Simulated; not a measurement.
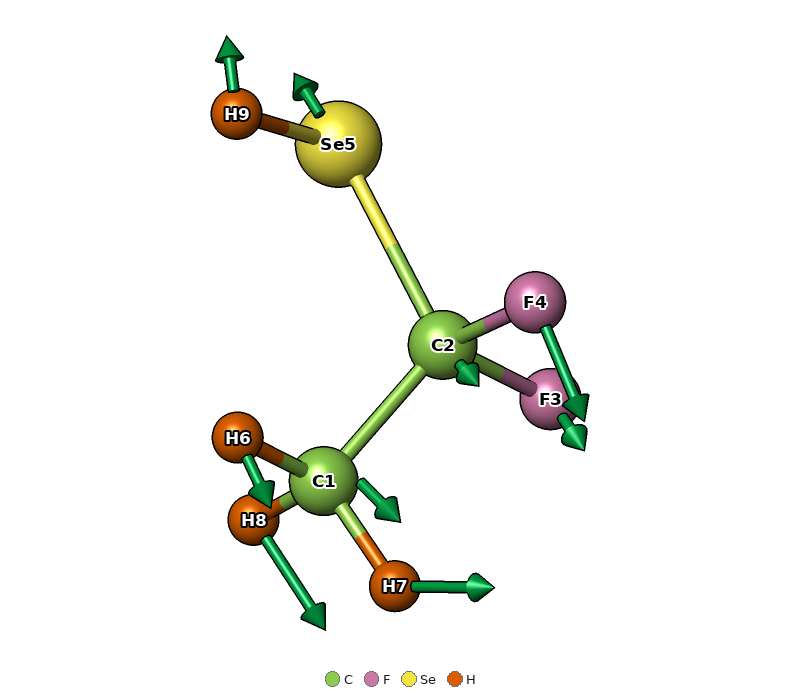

The arrows show one normal mode. Harmonic vibrations computed with RKS PBE0-D4/def2-TZVP at a stationary point of the same level.

Q: Estimate its harmonic wavenumber.

A: 317 cm⁻¹; it is mode 5 of 21 counted from the lowest.

Run time: the PBE0-D4/def2-TZVP vibrational analysis behind this (9 atoms in its input) took 83 s of wall time on 4 threads of Intel Xeon Platinum 8581C. The host was shared, and the program was a development build.
